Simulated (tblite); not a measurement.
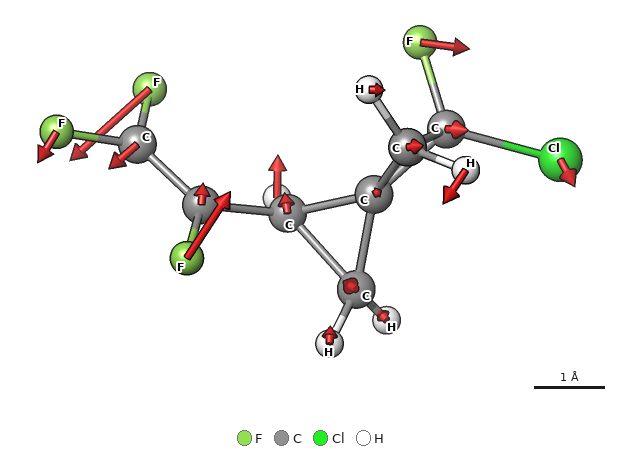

A relaxation of C₇H₅ClF₄. The starting structure is drawn; red arrows show the displacements, 2 times their true length. The two geometries are superimposed by the best rigid fit.

A ball-and-stick model, seen from a free direction.

These are results of tblite, GFN2-xTB geometry optimisation, gas phase, not measurements. 

**Atoms of which element are displaced furthest, and by how much?**

Fluorine: up to 0.80 Å, against 0.32 Å for hydrogen.

**What happened in the run?**

The atom that moves furthest after the best rigid fit is an F atom (0.80 Å). Largest moves by element: F 0.80 Å, H 0.32 Å, C 0.29 Å, Cl 0.25 Å. Among the contacts that change: C–C 1.406 → 1.491 Å, C–C 1.424 → 1.494 Å, C–F 1.397 → 1.329 Å, C–H 1.137 → 1.080 Å. Bond angles that change, for instance: C–C–H 126.8° → 117.8°, C–C–H 109.2° → 118.3°, C–C–H 126.8° → 118.7°. Among other motions, torsion angles change about C–C by about 30°. After 79 geometry steps the energy has fallen by 92.0 kJ/mol.

The GFN2-xTB geometry optimisation behind this (17 atoms in its input) took 0.62 s of wall time on 2 threads of Intel Xeon Platinum 8488C, with a peak memory of 0.18 GiB. The host was shared with other jobs.
